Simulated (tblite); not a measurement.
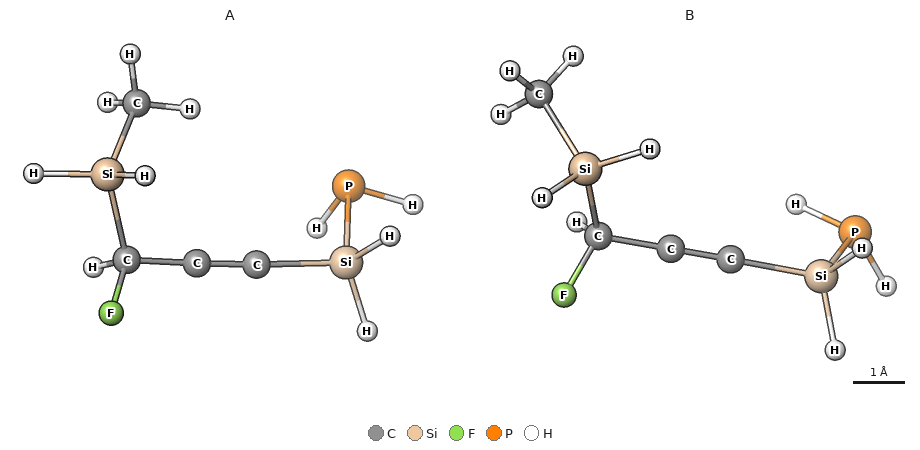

Two geometries of C$_{4}$H$_{10}$FPSi$_{2}$, drawn at one scale. One is the start of a relaxation, the other its converged end. A ball-and-stick model, seen from a free direction.

Method: tblite, GFN2-xTB geometry optimisation, gas phase. 

Which one is relaxed?

Answer. Structure A is the relaxed one. Over 231 geometry steps the energy falls by 85.4 kJ/mol. The largest move after the best rigid fit is that of an H atom, 1.84 Å. Largest moves by element: H 1.84 Å, P 1.29 Å, C 1.22 Å, F 1.00 Å, Si 0.41 Å. Among the contacts that change: C–Si 1.850 → 1.942 Å, H–P 1.464 → 1.383 Å, P–Si 2.198 → 2.249 Å, C–Si 1.855 → 1.893 Å. Bond angles that change, for instance: H–P–H 110.3° → 92.3°, Si–P–H 108.3° → 94.8°, Si–P–H 108.5° → 95.2°. Among other motions, groups turn about C–Si by about 65°, C–Si by about 30°.

Timing: the GFN2-xTB geometry optimisation behind this (18 atoms in its input) took 1.9 s on one thread of Arm Neoverse V2, with a peak memory of 0.18 GiB. The host was shared, so the time is rough.
